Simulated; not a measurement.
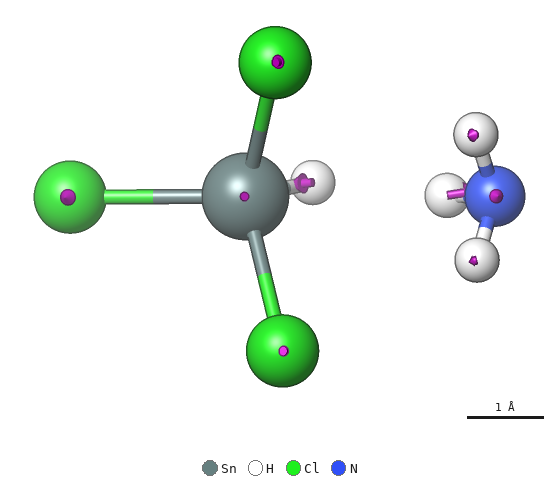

A relaxation of SnNH₄Cl₃. The starting structure is drawn; purple arrows show the displacements, at their true length. The two geometries are superimposed by the best rigid fit.

A ball-and-stick model, seen face on.

The run was meant to prepare an end point of a later path (reaction) calculation, from a guessed geometry; whether the relaxed structure still is that end point isn't judged here.

The calculation used RKS PBE/def2-SVP.

Input
```yaml
crystal:
  periodic: [false, false, false]
  atoms:
    - { symbol: Sn, position_ang: [0.168332, 0.036696, -0.075362] }
    - { symbol: H, position_ang: [0.094117, -0.073015, 1.653424] }
    - { symbol: Cl, position_ang: [2.40957, 0.015278, -0.79949] }
    - { symbol: Cl, position_ang: [-0.78586, 2.033966, -0.88773] }
    - { symbol: Cl, position_ang: [-0.896685, -1.793862, -1.117628] }
    - { symbol: "N", position_ang: [-2.690754, -0.071503, 1.566893] }
    - { symbol: H, position_ang: [-2.79017, -0.797033, 0.844976] }
    - { symbol: H, position_ang: [-2.694138, 0.840079, 1.090182] }
    - { symbol: H, position_ang: [-1.742513, -0.190605, 1.983935] }
basis:
  gaussian: { orbitals: def2-SVP }
hamiltonian:
  xc: pbe
relax:
  f_tol: 0.03
  max_steps: 50
output:
  orbitals: {}
```

Run as
```bash
dft run input.yaml --threads 2 --pin off --max-ram 3072MiB --backend cpu --events-out ev --progress --plain --runs-dir out
```

Describe the change and its energy.

The energy falls by 9.93 kJ/mol in 6 geometry steps. Largest force component: 0.8 eV/Å at the start, 0.015 eV/Å at the end. The atom that moves furthest after the best rigid fit is H9 (0.48 Å). Largest moves by element: H 0.48 Å, Cl 0.25 Å, N 0.19 Å, Sn 0.09 Å. Some distances before and after: N6–H9 1.043 → 1.024 Å, Sn1–H2 1.734 → 1.717 Å. Among the angles between lasting bonds that change: H7–N6–H9 106.7° → 109.7°, H2–Sn1–Cl3 110.3° → 107.9°. The run took 23 s on 2 threads of Arm Neoverse V1 (shared host), peak memory 0.16 GiB.
